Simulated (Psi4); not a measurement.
**Molecular dynamics, with input and output: AlNH$_{2}$Cl (part 1 of 2)**

AlNH$_{2}$Cl, multiplicity 2, SMILES [NH2][Al][Cl], computed with wB97X-D/STO-3G, UKS (Psi4 1.11).

The geometry comes from this level: PBE0-D4/def2-TZVP (4 decimals).

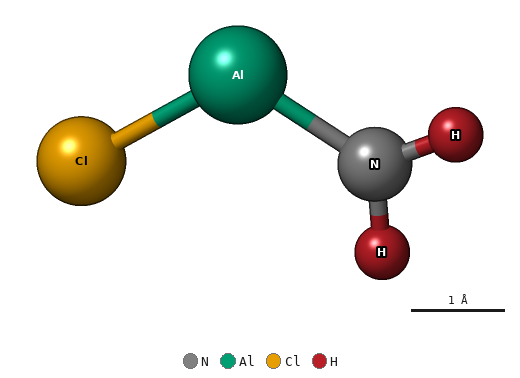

*The starting structure (ball-and-stick view, seen at a tilt). Sticks mark near contacts.*

Bond lengths as drawn: Al–Cl 2.12 Å, Al–N 1.76 Å and H–N 1.01 Å.

The input (alclh2n_ase.py)
```python
import numpy as np
from ase.calculators.psi4 import Psi4
from ase.io import read
from ase import units
from ase.md.velocitydistribution import MaxwellBoltzmannDistribution, Stationary
from ase.md.verlet import VelocityVerlet

atoms = read('alclh2n.sdf')
calc = Psi4(atoms=atoms, method='wb97x-d', basis='STO-3G', memory='1600MB', num_threads=1, charge=0, multiplicity=2, label='alclh2n', reference='uks')
atoms.calc = calc

MaxwellBoltzmannDistribution(atoms, temperature_K=300.0, rng=np.random.default_rng(26))
Stationary(atoms)
dyn = VelocityVerlet(atoms, 0.25 * units.fs)
def show():
    ep, ek = atoms.get_potential_energy(), atoms.get_kinetic_energy()
    print(f'step {dyn.nsteps:3d}  Epot {ep:14.6f}  Ekin {ek:9.6f}  Etot {ep + ek:14.6f} eV  T {atoms.get_temperature():7.1f} K')
dyn.attach(show)
dyn.run(40)
```

File alclh2n.sdf
```

     RDKit          3D

  5  4  0  0  0  0  0  0  0  0999 V2000
   -0.5494    0.4617   -0.2320 N   0  0  0  0  0  0  0  0  0  0  0  0
    0.4026   -0.2916    1.0491 Al  0  0  0  0  0  2  0  0  0  0  0  0
    1.9070   -1.6497    0.4408 Cl  0  0  0  0  0  0  0  0  0  0  0  0
   -1.2936    1.1233   -0.0835 H   0  0  0  0  0  0  0  0  0  0  0  0
   -0.4166    0.2827   -1.2159 H   0  0  0  0  0  0  0  0  0  0  0  0
  2  1  1  0
  3  2  1  0
  4  1  1  0
  5  1  1  0
M  RAD  1   2   2
M  END
$$$$
```

Hardware: 1 thread of AMD EPYC (Zen 3), 128 GiB of memory available, shared host.

Run as:
```bash
python alclh2n_ase.py
```

Output
```
gradient() will perform analytic gradient computation.

   => Loading Basis Set <=

    Name: STO-3G
    Role: ORBITAL
    Keyword: BASIS

   => WB97X-D: Empirical Dispersion <=

    Chai and Head-Gordon Dispersion Correction

        s6 =       1.000000

         ---------------------------------------------------------
                                   SCF
                              UKS Reference
                        1 Threads,   1525 MiB Core
         ---------------------------------------------------------

  ==> Geometry <==

    Molecular point group: c1
    Full point group: C1

    Geometry (in Angstrom), charge = 0, multiplicity = 2:

       Center              X                  Y                   Z               Mass
    ------------   -----------------  -----------------  -----------------  -----------------
         N           -1.491836656143     1.067137229566    -0.718625531379    14.003074004430
         AL          -0.433273656237     0.507092482707     0.520122011412    26.981538530000
         CL           1.025711957602    -0.906663247188    -0.048100325953    34.968852682000
         H           -2.063962446335     1.884151588615    -0.558137770088     1.007825032230
         H           -1.197795583219     1.171573825715    -1.712804415731     1.007825032230

  Running in c1 symmetry.

  Rotational constants: A =      0.96473  B =      0.12398  C =      0.11017 [cm^-1]
  Rotational constants: A =  28922.02743  B =   3716.78102  C =   3302.69431 [MHz]
  Nuclear repulsion =  120.622619729819448

  Charge       = 0
  Multiplicity = 2
  Electrons    = 39
  Nalpha       = 20
  Nbeta        = 19

  ==> Algorithm <==

  SCF Algorithm Type is DF.
  DIIS enabled.
  MOM disabled.
  Fractional occupation disabled.
  Guess Type is SAD.
  Energy threshold   = 1.00e-08
  Density threshold  = 1.00e-08
  Integral threshold = 1.00e-12

  ==> Primary Basis <==

  Basis Set: STO-3G
    Blend: STO-3G
    Number of shells: 15
    Number of basis functions: 25
    Number of Cartesian functions: 25
    Spherical Harmonics?: true
    Max angular momentum: 1

  ==> DFT Potential <==

   => LibXC <=

    Version 7.1.2

   => Composite Functional: WB97X-D <=

    wB97X-D Hyb-GGA Exchange-Correlation Functional

    Deriv               =              1
    GGA                 =           TRUE
    Meta                =          FALSE

    Exchange Hybrid     =           TRUE
    MP2 Hybrid          =          FALSE

   => Exchange-Correlation Functionals <=

    1.0000   wB97X-D range-separated functional

   => Exact (HF) Exchange <=

    0.7780            HF,LR [omega = 0.2000]
    0.2220               HF

   => LibXC Density Thresholds  <==

    XC_HYB_GGA_XC_WB97X_D:  1.00E-14

   => Molecular Quadrature <=

    Radial Scheme          =       TREUTLER
    Pruning Scheme         =           NONE
    Nuclear Scheme         =       TREUTLER

    Blocking Scheme        =         OCTREE
    BS radius alpha        =              1
    Pruning alpha          =              1
    Radial Points          =             75
    Spherical Points       =            302
    Total Points           =         104694
    Total Blocks           =            857
    Max Points             =            256
    Max Functions          =             24
    Weights Tolerance      =       1.00E-15

   => Loading Basis Set <=

    Name: (STO-3G AUX)
    Role: JKFIT
    Keyword: DF_BASIS_SCF

  ==> Integral Setup <==

  DFHelper Memory: AOs need 0.006 GiB; user supplied 1.062 GiB.
  SCF_SUBTYPE=INCORE selected. In-core MEM_DF algorithm will be used.
  Using in-core AOs.

  ==> MemDFJK: Density-Fitted J/K Matrices <==

    J tasked:                   Yes
    K tasked:                   Yes
    wK tasked:                  Yes
    Omega:                2.000E-01
    Memory [MiB]:              1087
    Algorithm:                 Core
    Schwarz Cutoff:           1E-12
    Mask sparsity (%):       3.5200
    Fitting Condition:        1E-10

   => Auxiliary Basis Set <=

  Basis Set: (STO-3G AUX)
    Blend: DEF2-UNIVERSAL-JKFIT
    Number of shells: 113
    Number of basis functions: 369
    Number of Cartesian functions: 443
    Spherical Harmonics?: true
    Max angular momentum: 4

  Cached 100.0% of DFT collocation blocks in 0.055 [GiB].

  Minimum eigenvalue in the overlap matrix is 2.8562660146E-01.
  Reciprocal condition number of the overlap matrix is 1.3353520534E-01.
    Using symmetric orthogonalization.

  ==> Pre-Iterations <==

  SCF Guess: Superposition of Atomic Densities via on-the-fly atomic UHF (no occupation information).

   -------------------------
    Irrep   Nso     Nmo
   -------------------------
     A         25      25
   -------------------------
    Total      25      25
   -------------------------

  ==> Iterations <==

                           Total Energy        Delta E     RMS |[F,P]|

   @DF-UKS iter SAD:  -748.44090058260463   -7.48441e+02   0.00000e+00
   @DF-UKS iter   1:  -749.85634031065365   -1.41544e+00   1.22722e-02 DIIS/ADIIS
   @DF-UKS iter   2:  -749.90610540566058   -4.97651e-02   9.27205e-03 DIIS/ADIIS
   @DF-UKS iter   3:  -749.93780363999042   -3.16982e-02   1.02685e-03 DIIS/ADIIS
   @DF-UKS iter   4:  -749.93832736157026   -5.23722e-04   1.91349e-04 DIIS/ADIIS
   @DF-UKS iter   5:  -749.93836283818086   -3.54766e-05   5.36285e-05 DIIS
   @DF-UKS iter   6:  -749.93836810196728   -5.26379e-06   1.48382e-05 DIIS
   @DF-UKS iter   7:  -749.93836868816686   -5.86200e-07   4.50772e-06 DIIS
   @DF-UKS iter   8:  -749.93836875144336   -6.32765e-08   1.31124e-06 DIIS
   @DF-UKS iter   9:  -749.93836875678312   -5.33976e-09   3.08159e-07 DIIS
   @DF-UKS iter  10:  -749.93836875702380   -2.40675e-10   5.27943e-08 DIIS
   @DF-UKS iter  11:  -749.93836875702925   -5.45697e-12   8.95196e-09 DIIS
  Energy and wave function converged.

  ==> Post-Iterations <==

   Electrons on quadrature grid:
      Nalpha   =   20.0000035319 ; deviation = 3.532e-06
      Nbeta    =   19.0000037300 ; deviation = 3.730e-06
      Ntotal   =   39.0000072619 ; deviation = 7.262e-06

   @Spin Contamination Metric:   1.429614393E-03
   @S^2 Expected:                7.500000000E-01
   @S^2 Observed:                7.514296144E-01
   @S   Expected:                5.000000000E-01
   @S   Observed:                5.000000000E-01

    Orbital Energies [Eh]
    ---------------------

    Alpha Occupied:

       1A   -100.482419     2A    -55.551039     3A    -14.149359
       4A     -9.250010     5A     -7.011753     6A     -7.001256
       7A     -7.000868     8A     -4.068870     9A     -2.545740
      10A     -2.544536    11A     -2.541660    12A     -0.866488
      13A     -0.777148    14A     -0.486250    15A     -0.452034
      16A     -0.351194    17A     -0.288092    18A     -0.283651
      19A     -0.234015    20A     -0.164395

    Alpha Virtual:

      21A      0.239053    22A      0.373487    23A      0.453983
      24A      0.562447    25A      0.602751

    Beta Occupied:

       1A   -100.481743     2A    -55.544613     3A    -14.147308
       4A     -9.249610     5A     -7.009902     6A     -7.001215
       7A     -7.000586     8A     -4.060166     9A     -2.538957
      10A     -2.538159    11A     -2.529994    12A     -0.860737
      13A     -0.770322    14A     -0.483054    15A     -0.434040
      16A     -0.332604    17A     -0.284409    18A     -0.277135
      19A     -0.227679

    Beta Virtual:

      20A      0.110642    21A      0.268890    22A      0.391776
      23A      0.471374    24A      0.571469    25A      0.622367

    Final Occupation by Irrep:
              A
    DOCC [    19 ]
    SOCC [     1 ]
    NA   [    20 ]
    NB   [    19 ]

  @DF-UKS Final Energy:  -749.93836875702925

   => Energetics <=

    Nuclear Repulsion Energy =            120.6226197298194478
    One-Electron Energy =               -1282.1370324808140140
    Two-Electron Energy =                 451.1260681149880725
    DFT Exchange-Correlation Energy =     -39.5492571081026938
    Empirical Dispersion Energy =          -0.0007670129200335
    VV10 Nonlocal Energy =                  0.0000000000000000
    Total Energy =                       -749.9383687570291386

  UHF NO Occupations:
  HONO-2 :   18  A 1.9997511
  HONO-1 :   19  A 1.9995810
  HONO-0 :   20  A 1.0000000
  LUNO+0 :   21  A 0.0004190
  LUNO+1 :   22  A 0.0002489
  LUNO+2 :   23  A 0.0000409
  LUNO+3 :   24  A 0.0000052

Computation Completed

Properties will be evaluated at   0.000000,   0.000000,   0.000000 [a0]

Properties computed using the SCF density matrix

 Multipole Moments:

 ------------------------------------------------------------------------------------
     Multipole            Electronic (a.u.)      Nuclear  (a.u.)        Total (a.u.)
 ------------------------------------------------------------------------------------

 L = 1.  Multiply by 2.5417464519 to convert [e a0] to [Debye]
 Dipole X            :          2.7377073           -3.5906098           -0.8529025
 Dipole Y            :         -1.8704620            3.2212519            1.3507899
 Dipole Z            :          3.0782530           -2.5651904            0.5130626
 Magnitude           :                                                    1.6778884

 ------------------------------------------------------------------------------------

	total time  =          3 seconds =       0.05 minutes

         ------------------------------------------------------------
                                   SCF GRAD
         ------------------------------------------------------------

  ==> Geometry <==

    Molecular point group: c1
    Full point group: C1

    Geometry (in Angstrom), charge = 0, multiplicity = 2:

       Center              X                  Y                   Z               Mass
    ------------   -----------------  -----------------  -----------------  -----------------
         N           -1.491836656143     1.067137229566    -0.718625531379    14.003074004430
         AL          -0.433273656237     0.507092482707     0.520122011412    26.981538530000
         CL           1.025711957602    -0.906663247188    -0.048100325953    34.968852682000
         H           -2.063962446335     1.884151588615    -0.558137770088     1.007825032230
         H           -1.197795583219     1.171573825715    -1.712804415731     1.007825032230

  Nuclear repulsion =  120.622619729819462

  ==> Basis Set <==

  Basis Set: STO-3G
    Blend: STO-3G
    Number of shells: 15
    Number of basis functions: 25
    Number of Cartesian functions: 25
    Spherical Harmonics?: true
    Max angular momentum: 1

  ==> DFJKGrad: Density-Fitted SCF Gradients <==

    Gradient:                    1
    J tasked:                  Yes
    K tasked:                  Yes
    wK tasked:                 Yes
    Omega:               2.000E-01
    Integrals threads:           1
    Memory [MiB]:             1144
    Schwarz Cutoff:          1E-12
    Fitting Condition:       1E-10

   => Auxiliary Basis Set <=

  Basis Set: (STO-3G AUX)
    Blend: DEF2-UNIVERSAL-JKFIT
    Number of shells: 113
    Number of basis functions: 369
    Number of Cartesian functions: 443
    Spherical Harmonics?: true
    Max angular momentum: 4

  ==> DFT Potential <==

   => LibXC <=

    Version 7.1.2

   => Composite Functional: WB97X-D <=

    wB97X-D Hyb-GGA Exchange-Correlation Functional

    Deriv               =              1
    GGA                 =           TRUE
    Meta                =          FALSE

    Exchange Hybrid     =           TRUE
    MP2 Hybrid          =          FALSE

   => Exchange-Correlation Functionals <=

    1.0000   wB97X-D range-separated functional

   => Exact (HF) Exchange <=

    0.7780            HF,LR [omega = 0.2000]
    0.2220               HF

   => LibXC Density Thresholds  <==

    XC_HYB_GGA_XC_WB97X_D:  1.00E-14

   => Molecular Quadrature <=

    Radial Scheme          =       TREUTLER
    Pruning Scheme         =           NONE
    Nuclear Scheme         =       TREUTLER

    Blocking Scheme        =         OCTREE
    BS radius alpha        =              1
    Pruning alpha          =              1
    Radial Points          =             75
    Spherical Points       =            302
    Total Points           =         104694
    Total Blocks           =            857
    Max Points             =            256
    Max Functions          =             24
    Weights Tolerance      =       1.00E-15

  -Total Gradient:
     Atom            X                  Y                   Z
    ------   -----------------  -----------------  -----------------
       1       -0.009771314122     0.007904978562     0.029165180286
       2       -0.006154092809     0.002444058657    -0.023445757990
       3        0.000494518593     0.000135448813     0.004947910503
       4        0.021219558819    -0.022571083585    -0.011181078005
       5       -0.002141498925     0.008873693908     0.000500742922

	total time  =          0 seconds =       0.00 minutes
```

Time and hardware: the Psi4 run behind this (5 atoms in its input) took 2.7 min of wall time on one thread of AMD EPYC 7R43 (Zen 3). The machine was shared with other jobs.
